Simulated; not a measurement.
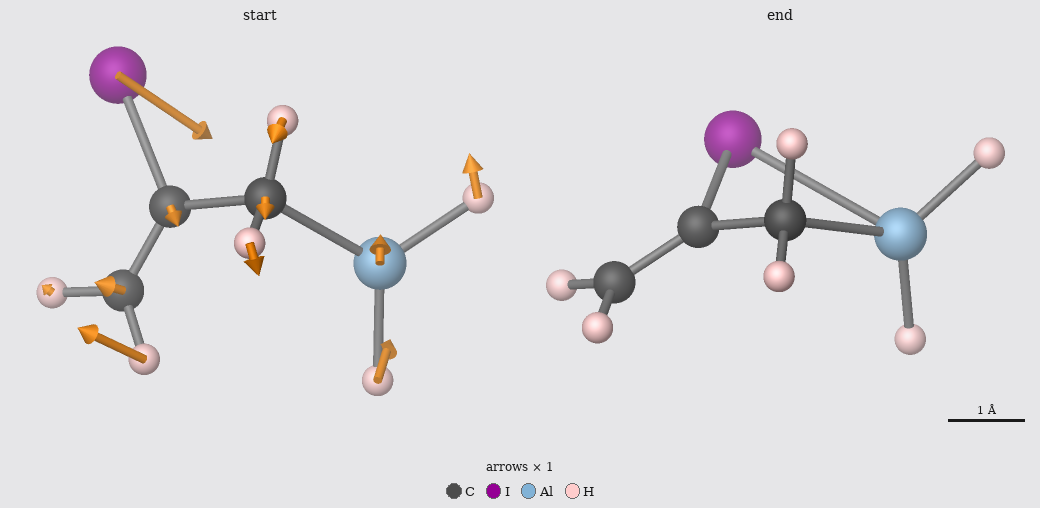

The structure of C$_{3}$H$_{6}$AlI (coarse preliminary run) before (left) and after (right) a relaxation, at one scale. The orange arrows give the displacements, at their true length.

A ball-and-stick model, seen face on.

The start comes from a force field.

Method: RKS PBE-D4/def2-SVP.

The input:
```yaml
crystal:
  periodic: [false, false, false]
  atoms:
    - {symbol: C, position_ang: [-1.553700, -0.049300, -0.759600]}
    - {symbol: C, position_ang: [-0.312200, 0.289600, -0.936100]}
    - {symbol: I, position_ang: [0.516000, 0.159100, -2.878900]}
    - {symbol: C, position_ang: [0.615500, 0.747600, 0.217400]}
    - {symbol: Al, position_ang: [1.043400, -0.816200, 1.372000]}
    - {symbol: H, position_ang: [-2.204800, -0.302600, -1.618500]}
    - {symbol: H, position_ang: [-2.042700, 0.064600, 0.210500]}
    - {symbol: H, position_ang: [1.523300, 1.198800, -0.164700]}
    - {symbol: H, position_ang: [0.012900, 1.524100, 0.860700]}
    - {symbol: H, position_ang: [2.578800, -1.208400, 1.591800]}
    - {symbol: H, position_ang: [-0.111300, -1.664300, 2.126100]}
basis:
  gaussian: {orbitals: def2-SVP}
hamiltonian: {xc: pbe, dispersion: d4}
relax: {f_tol: 0.03, max_steps: 200}
```

> Describe what moved and what it gained.

After 18 accepted moves (20 points after the start) the energy has fallen by 11.4 kcal/mol. The largest force component goes from 3.2 to 0.023 eV/Å. The line search rejected the trial steps at points 15, 19 of the run, counted from 0. The largest move after the best rigid fit is that of I3, 1.71 Å. Largest moves by element: I 1.71 Å, H 1.19 Å, C 0.50 Å, Al 0.46 Å. Among the contacts that change: I3–Al5 4.393 → 2.936 Å, C2–I3 2.116 → 2.212 Å, C2–C4 1.550 → 1.474 Å, C4–H9 1.175 → 1.110 Å. New bonds form: I3–Al5 (4.39 → 2.94 Å). Bond angles that change, for instance: C1–C2–C4 123.2° → 134.0°, I3–C2–C4 117.9° → 108.2°, Al5–C4–H9 108.2° → 117.7°. Among other motions, groups turn about C2–C4 by about 55°.

A run of the calculation behind this (11 atoms in its input) took 31 s of wall time on 4 threads of Arm Neoverse V1. The command was `dft run in.yaml --threads 4 --pin off --events-out ev --progress --plain --max-ram 10444MiB`. The host was shared, so the time is rough. The program was a development build.
